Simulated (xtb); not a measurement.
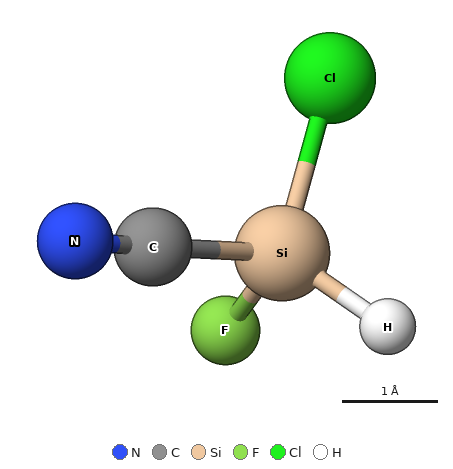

The structure as given in the input (ball-and-stick view, seen at an oblique angle).

**Frequency calculation, with input and output: CHClFNSi**

- system: CHClFNSi, SMILES N#C[SiH](F)Cl
- method: GFN1-xTB (xtb 6.7.1)

The geometry was optimised with GFN1-xTB.

**Input (mol.xyz)**
```
6
start
N     -1.99128900     0.32231400     1.41761200
C     -1.05986400     0.20305500     0.74277400
Si     0.40706300    -0.03853300    -0.37799400
F      1.47380000     1.04613000     0.06944000
Cl     1.14922500    -1.87595600    -0.15882300
H      0.06316400     0.27899000    -1.73910900
```

**File xcontrol**
```
$chrg 0
$spin 0
$symmetry
   desy=0.001
$end
```

Command:
```bash
xtb mol.xyz --hess -I xcontrol --gfn 1 --parallel 1 > xtb.out 2> xtb.err
```

**What the program printed**
```
* xtb version 6.7.1
   ID    Z sym.   atoms
    1    7 N      1
    2    6 C      2
    3   14 Si     3
    4    9 F      4
    5   17 Cl     5
    6    1 H      6

           -------------------------------------------------
          |                Calculation Setup                |
           -------------------------------------------------

          program call               : xtb mol.xyz --hess -I xcontrol --gfn 1 --parallel 1
          coordinate file            : mol.xyz
          omp threads                :                     1

           -------------------------------------------------
          |                 G F N 1 - x T B                 |
           -------------------------------------------------

      * Hamiltonian:
        H0-scaling (s, p, d)           1.850000    2.250000    2.000000
        zeta-weighting                 0.000000
      * Dispersion:
        s8                             2.400000
        a1                             0.630000
        a2                             5.000000
        s9                             0.000000
      * Repulsion:
        kExp                           1.500000
        rExp                           1.000000
      * Coulomb:
        alpha                          2.000000
        third order                    atomic
        anisotropic                    false
      * Halogen bond correction:
        rad-scale                      1.300000
        damping                        0.440000

          ...................................................
          :                      SETUP                      :
          :.................................................:
          :  # basis functions                  34          :
          :  # atomic orbitals                  32          :
          :  # shells                           14          :
          :  # electrons                        28          :
          :  # halogen bonds                     1          :
          :  max. iterations                   250          :
          :  Hamiltonian                  GFN1-xTB          :
          :  restarted?                      false          :
          :  GBSA solvation                  false          :
          :  PC potential                    false          :
          :  electronic temp.          300.0000000     K    :
          :  accuracy                    1.0000000          :
          :  -> integral cutoff          0.2500000E+02      :
          :  -> integral neglect         0.1000000E-07      :
          :  -> SCF convergence          0.1000000E-05 Eh   :
          :  -> wf. convergence          0.2000000E-04 e    :
          :  Broyden damping             0.4000000          :
          :  net charge                          0          :
          :  unpaired electrons                  0          :
          ...................................................

 iter      E             dE          RMSdq      gap      omega  full diag
   1    -17.3408300 -0.173408E+02  0.824E+00    5.05       0.0  T
   2    -17.3524945 -0.116646E-01  0.464E+00    5.15       1.0  T
   3    -17.3378359  0.146586E-01  0.231E+00    5.02       1.0  T
   4    -17.3576375 -0.198016E-01  0.259E-01    5.08       1.0  T
   5    -17.3577269 -0.893631E-04  0.904E-02    5.10       1.0  T
   6    -17.3577597 -0.327735E-04  0.263E-02    5.10       1.6  T
   7    -17.3577611 -0.146265E-05  0.577E-03    5.10       7.1  T
   8    -17.3577612 -0.348222E-07  0.370E-04    5.10     110.3  T
   9    -17.3577612 -0.419252E-09  0.914E-05    5.10     446.9  T
  10    -17.3577612 -0.344613E-11  0.209E-05    5.10    1953.5  T

   *** convergence criteria satisfied after 10 iterations ***

         #    Occupation            Energy/Eh            Energy/eV
      -------------------------------------------------------------
         1        2.0000           -0.9368058             -25.4918
       ...           ...                  ...                  ...
         8        2.0000           -0.5325938             -14.4926
         9        2.0000           -0.5110768             -13.9071
        10        2.0000           -0.5010257             -13.6336
        11        2.0000           -0.4967354             -13.5169
        12        2.0000           -0.4928968             -13.4124
        13        2.0000           -0.4879201             -13.2770
        14        2.0000           -0.4626311             -12.5888 (HOMO)
        15                         -0.2750720              -7.4851 (LUMO)
        16                         -0.2668899              -7.2624
        17                         -0.1469697              -3.9992
        18                         -0.1405861              -3.8255
        19                         -0.1164123              -3.1677
       ...                                ...                  ...
        32                          1.3902167              37.8297
      -------------------------------------------------------------
                  HL-Gap            0.1875592 Eh            5.1037 eV
             Fermi-level           -0.3688515 Eh          -10.0370 eV

 SCC (total)                   0 d,  0 h,  0 min,  0.013 sec
 SCC setup                      ...        0 min,  0.000 sec (  1.251%)
 Dispersion                     ...        0 min,  0.000 sec (  0.354%)
 classical contributions        ...        0 min,  0.000 sec (  0.190%)
 integral evaluation            ...        0 min,  0.003 sec ( 26.059%)
 iterations                     ...        0 min,  0.004 sec ( 28.442%)
 molecular gradient             ...        0 min,  0.005 sec ( 41.795%)
 printout                       ...        0 min,  0.000 sec (  1.764%)

         :::::::::::::::::::::::::::::::::::::::::::::::::::::
         ::                     SUMMARY                     ::
         :::::::::::::::::::::::::::::::::::::::::::::::::::::
         :: total energy             -17.214032234553 Eh    ::
         :: gradient norm              0.000159383985 Eh/a0 ::
         :: HOMO-LUMO gap              5.103744750507 eV    ::
         ::.................................................::
         :: SCC energy               -17.357761179631 Eh    ::
         :: -> electrostatic           0.022200052295 Eh    ::
         :: repulsion energy           0.145892099195 Eh    ::
         :: dispersion energy         -0.002163154117 Eh    ::
         :: halogen bond corr.         0.000000000000 Eh    ::
         :: add. restraining           0.000000000000 Eh    ::
         :: total charge              -0.000000000000 e     ::
         :::::::::::::::::::::::::::::::::::::::::::::::::::::

           -------------------------------------------------
          |                Numerical Hessian                |
           -------------------------------------------------
step length          :   0.00500
SCC accuracy         :   0.30000
Hessian scale factor :   1.00000
frozen atoms in %    :   0.00000    0
RMS gradient         :   0.00016
estimated CPU  time      0.00 min

writing file <hessian>.

 projected vibrational frequencies (cm⁻¹)
eigval :       -0.00    -0.00     0.00     0.00     0.00     0.00
eigval :      103.06   153.50   218.17   341.45   350.53   559.45
eigval :      659.06   712.18   718.63   826.63  2273.40  2287.02
           -------------------------------------------------
          |                Property Printout                |
           -------------------------------------------------

    * Orbital Energies and Occupations

         #    Occupation            Energy/Eh            Energy/eV
      -------------------------------------------------------------
         1        2.0000           -0.9368052             -25.4918
         2        2.0000           -0.8530225             -23.2119
         3        2.0000           -0.7471246             -20.3303
         4        2.0000           -0.6270857             -17.0639
         5        2.0000           -0.5663443             -15.4110
         6        2.0000           -0.5646730             -15.3655
         7        2.0000           -0.5546354             -15.0924
         8        2.0000           -0.5325938             -14.4926
         9        2.0000           -0.5110767             -13.9071
        10        2.0000           -0.5010257             -13.6336
        11        2.0000           -0.4967352             -13.5169
        12        2.0000           -0.4928967             -13.4124
        13        2.0000           -0.4879200             -13.2770
        14        2.0000           -0.4626311             -12.5888 (HOMO)
        15                         -0.2750720              -7.4851 (LUMO)
        16                         -0.2668899              -7.2624
        17                         -0.1469695              -3.9992
        18                         -0.1405859              -3.8255
        19                         -0.1164120              -3.1677
        20                         -0.0702542              -1.9117
        21                         -0.0676640              -1.8412
        22                         -0.0652111              -1.7745
        23                         -0.0410890              -1.1181
        24                         -0.0357779              -0.9736
        25                          0.0304671               0.8291
       ...                                ...                  ...
        32                          1.3902168              37.8297
      -------------------------------------------------------------
                  HL-Gap            0.1875591 Eh            5.1037 eV
             Fermi-level           -0.3688516 Eh          -10.0370 eV

  Mulliken/CM5 charges         n(s)   n(p)   n(d)
     1N    -0.26175 -0.38162   1.681  3.581  0.000
     2C     0.14460  0.29905   1.136  2.720  0.000
     3Si    0.42273  0.22511   1.109  1.455  1.013
     4F    -0.22667 -0.20590   1.761  5.465  0.000
     5Cl   -0.04192  0.00754   1.884  5.167 -0.010
     6H    -0.03698  0.05581   1.037  0.000  0.000

Wiberg/Mayer (AO) data.
largest (>0.10) Wiberg bond orders for each atom

 ---------------------------------------------------------------------------
     #   Z sym  total        # sym  WBO       # sym  WBO       # sym  WBO
 ---------------------------------------------------------------------------
     1   7 N    3.002 --     2 C    2.840     3 Si   0.125
     2   6 C    3.886 --     1 N    2.840     3 Si   0.981
     3  14 Si   4.765 --     5 Cl   1.463     4 F    1.273     2 C    0.981
                             6 H    0.924     1 N    0.125
     4   9 F    1.331 --     3 Si   1.273
     5  17 Cl   1.551 --     3 Si   1.463
     6   1 H    0.994 --     3 Si   0.924
 ---------------------------------------------------------------------------

Topologies differ in total number of bonds
Writing topology from bond orders to xtbtopo.mol

 dipole moment from electron density (au)
     X       Y       Z
   0.5153  -0.2379  -0.8840  total (Debye):    2.670

           -------------------------------------------------
          |               Frequency Printout                |
           -------------------------------------------------
 projected vibrational frequencies (cm⁻¹)
eigval :       -0.00    -0.00     0.00     0.00     0.00     0.00
eigval :      103.06   153.50   218.17   341.45   350.53   559.45
eigval :      659.06   712.18   718.63   826.63  2273.40  2287.02
 reduced masses (amu)
   1: 22.90   2: 23.63   3: 24.37   4: 16.67   5: 24.83   6: 28.84   7: 22.56   8: 17.86
   9: 23.27  10: 14.67  11: 15.66  12: 22.70  13: 25.24  14:  3.23  15:  4.61  16: 22.93
  17:  2.65  18: 12.08
 IR intensities (km·mol⁻¹)
   1:  0.42   2:  0.06   3:  0.12   4:  0.76   5:  0.95   6:  0.64   7: 10.38   8: 23.25
   9: 29.80  10:  6.48  11: 27.22  12: 67.96  13:124.28  14:154.24  15:321.77  16:243.86
  17:153.21  18: 18.81
 Raman intensities (Ä⁴*amu⁻¹)
   1:  0.00   2:  0.00   3:  0.00   4:  0.00   5:  0.00   6:  0.00   7:  0.00   8:  0.00
   9:  0.00  10:  0.00  11:  0.00  12:  0.00  13:  0.00  14:  0.00  15:  0.00  16:  0.00
  17:  0.00  18:  0.00
 output can be read by thermo (or use thermo option).
Molecule has no symmetry elements
It seems to be the C1 point group
 writing <g98.out> molden fake output.
 recommended (thermochemical) frequency scaling factor: 1.0
           -------------------------------------------------
          |             Thermodynamic Functions             |
           -------------------------------------------------

c1  symmetry found (for desy threshold:  0.10E-02) used in thermo

          ...................................................
          :                      SETUP                      :
          :.................................................:
          :  # frequencies                          12      :
          :  # imaginary freq.                       0      :
          :  linear?                             false      :
          :  only rotor calc.                    false      :
          :  symmetry                               c1      :
          :  rotational number                       1      :
          :  scaling factor                  1.0000000      :
          :  rotor cutoff                   50.0000000 cm⁻¹ :
          :  imag. cutoff                  -20.0000000 cm⁻¹ :
          :.................................................:

    mode    ω/cm⁻¹     T·S(HO)/kcal·mol⁻¹    T·S(FR)/kcal·mol⁻¹   T·S(vib)
   ------------------------------------------------------------------------
       1    103.06    -1.01241 ( 94.75%)    -0.84206 (  5.25%)    -1.00347
       2    153.50    -0.78367 ( 98.89%)    -0.72412 (  1.11%)    -0.78300
       3    218.17    -0.58862 ( 99.72%)    -0.62000 (  0.28%)    -0.58870
   ------------------------------------------------------------------------

   temp. (K)  partition function   enthalpy   heat capacity  entropy
                                   cal/mol     cal/K/mol   cal/K/mol   J/K/mol
 298.15  VIB   13.8                 2026.288     13.008     11.984
         ROT  0.212E+06              888.752      2.981     27.352
         INT  0.293E+07             2915.041     15.989     39.336
         TR   0.111E+28             1481.254      4.968     39.972
         TOT                        4396.2944    20.9568    79.3076   331.8231

       T/K    H(0)-H(T)+PV         H(T)/Eh          T*S/Eh         G(T)/Eh
   ------------------------------------------------------------------------
    298.15    0.700594E-02    0.279721E-01    0.376816E-01   -0.970956E-02
   ------------------------------------------------------------------------

         :::::::::::::::::::::::::::::::::::::::::::::::::::::
         ::                  THERMODYNAMIC                  ::
         :::::::::::::::::::::::::::::::::::::::::::::::::::::
         :: total free energy         -17.223741790003 Eh   ::
         ::.................................................::
         :: total energy              -17.214032234554 Eh   ::
         :: zero point energy           0.020966119565 Eh   ::
         :: G(RRHO) w/o ZPVE           -0.030675675014 Eh   ::
         :: G(RRHO) contrib.           -0.009709555449 Eh   ::
         :::::::::::::::::::::::::::::::::::::::::::::::::::::

           -------------------------------------------------
          | TOTAL ENERGY              -17.214032234554 Eh   |
          | TOTAL ENTHALPY            -17.186060173864 Eh   |
          | TOTAL FREE ENERGY         -17.223741790003 Eh   |
          | GRADIENT NORM               0.000159280500 Eh/α |
          | HOMO-LUMO GAP               5.103744229340 eV   |
           -------------------------------------------------

------------------------------------------------------------------------
------------------------------------------------------------------------
 total:
 *  cpu-time:     0 d,  0 h,  0 min,  0.319 sec
 * ratio c/w:     0.951 speedup
 SCF:
 *  cpu-time:     0 d,  0 h,  0 min,  0.012 sec
 * ratio c/w:     0.972 speedup
 analytical hessian:
 *  cpu-time:     0 d,  0 h,  0 min,  0.295 sec
 * ratio c/w:     0.949 speedup
```

**File vibspectrum**
```
$vibrational spectrum
#  mode     symmetry     wave number   IR intensity    selection rules
#                         cm**(-1)      (km*mol⁻¹)        IR
     1                      -0.00         0.00000          -
     2                      -0.00         0.00000          -
     3                       0.00         0.00000          -
     4                       0.00         0.00000          -
     5                       0.00         0.00000          -
     6                       0.00         0.00000          -
     7        a            103.06        10.38226         YES
     8        a            153.50        23.25279         YES
     9        a            218.17        29.79754         YES
    10        a            341.45         6.47767         YES
    11        a            350.53        27.21759         YES
    12        a            559.45        67.96318         YES
    13        a            659.06       124.28453         YES
    14        a            712.18       154.24344         YES
    15        a            718.63       321.77210         YES
    16        a            826.63       243.86123         YES
    17        a           2273.40       153.20530         YES
    18        a           2287.02        18.80920         YES
$end
```

**Standard error**
```
normal termination of xtb
```

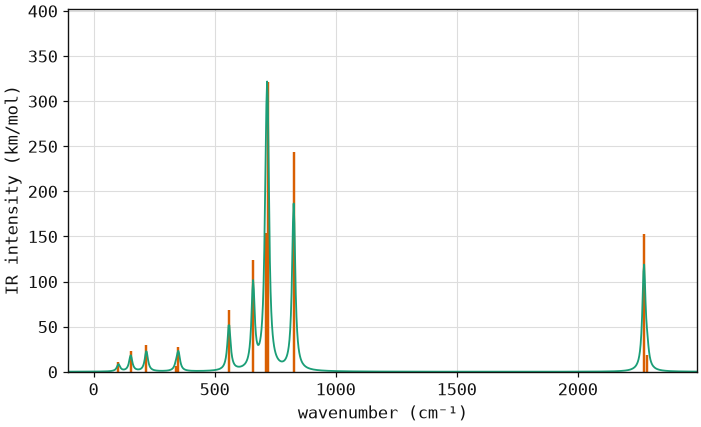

Harmonic infrared spectrum, unscaled: sticks (degenerate modes added up, dark ones marked on the axis) with a Lorentzian envelope of 16 cm⁻¹ full width, scaled to the tallest stick. 12 modes from 103 to 2287 cm⁻¹, none imaginary. The strongest line is at 719 cm⁻¹ (322 km/mol). All modes, in cm⁻¹ (km/mol): 103 (10.4), 154 (23), 218 (30), 341 (6.5), 351 (27), 559 (68), 659 (124), 712 (154), 719 (322), 827 (244), 2273 (153), 2287 (18.8).

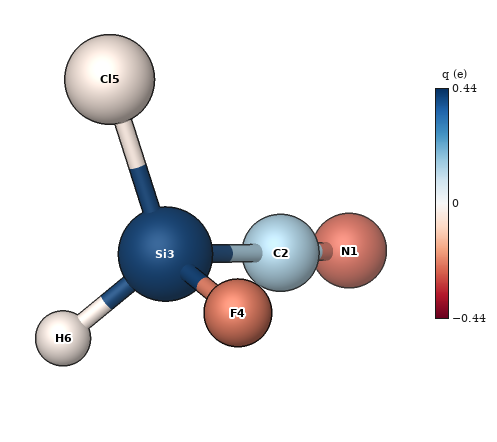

Mulliken charges, as the colour of each atom (ball-and-stick view, seen at a tilt; atoms are numbered from 1 in the order of the input). By element: N −0.26, C +0.14, Si +0.42, F −0.23, Cl −0.04 and H −0.04 e.

**Summary**

```tsv
quantity	value
outcome	converged
electrons treated	28
total energy	−17.214032 hartree
dispersion energy	−0.002163 hartree
basis functions	34
HOMO	−12.59 eV
LUMO	−7.49 eV
zero-point energy	0.020966 hartree
dipole moment	2.67 D
wavenumbers, lowest and highest	103 and 2287 cm⁻¹
hardware	1 thread of Intel Xeon @ 2.70GHz, 189 GiB of memory available, shared host
peak memory	0.071 GiB
```

**Notes**

Settings chosen away from the usual ones: method = gfn1-xtb; task = frequencies; x = {"symmetry_threshold": 0.001}; geo = {"prev": "A"}.
